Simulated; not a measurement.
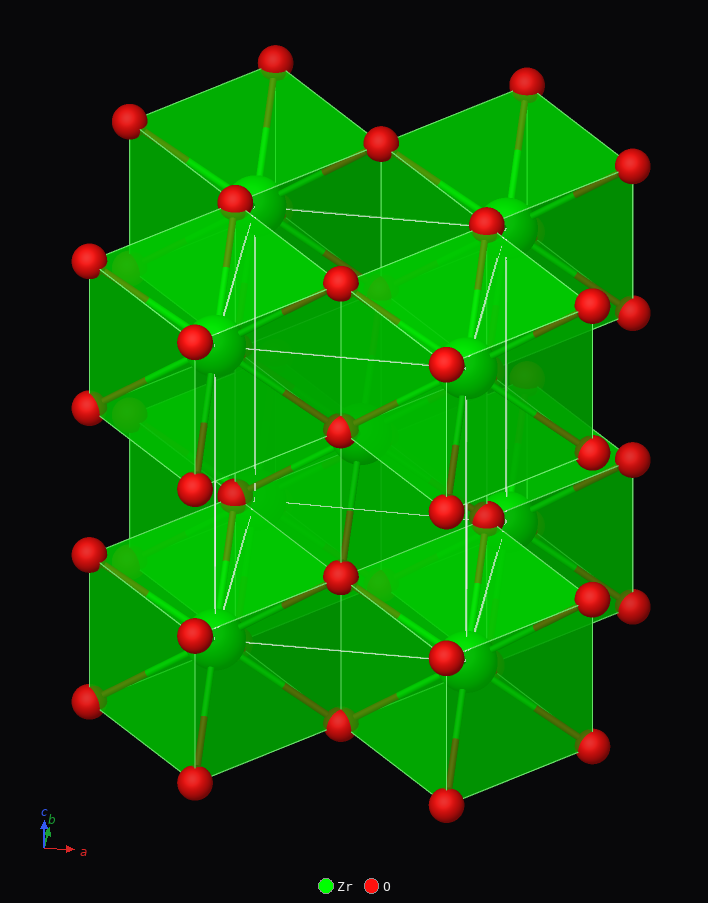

Drawn in the polyhedral manner and seen from a general direction. The lines enclose the conventional unit cell; boundary atoms appear with their images. Some atoms of the next cells are drawn as well.

ZrO$_{2}$, space group I4/mmm (No. 139), a = 3.60 Å, b = 3.60 Å, c = 4.99 Å, α = 90.00°, β = 90.00°, γ = 90.00°.

Results below were computed with an electronic-structure code, DFT, r2SCAN, plane waves, PAW; the settings were an energy cutoff of 500 eV, k-points about 0.27 Å⁻¹ apart, no spin polarisation.

**Predict the gap.**

An insulator at this level, with a gap of 3.69 eV, indirect; the smallest direct gap is 4.22 eV.

**What does the calculation give for ε∞?**

ε∞ averages 5.3.

The structure comes from a structure type filled with these elements by a generator (whether the compound takes this form wasn't checked). The cell was then strained or its atoms displaced on purpose. It was the input of a calculation with the program.

The run behind this (3 atoms in its input) needed 30 s of wall time on 2 threads of AMD EPYC 7R13 (Zen 3), with a peak memory of 1 GiB. The host was shared with other jobs. The program was a development build.
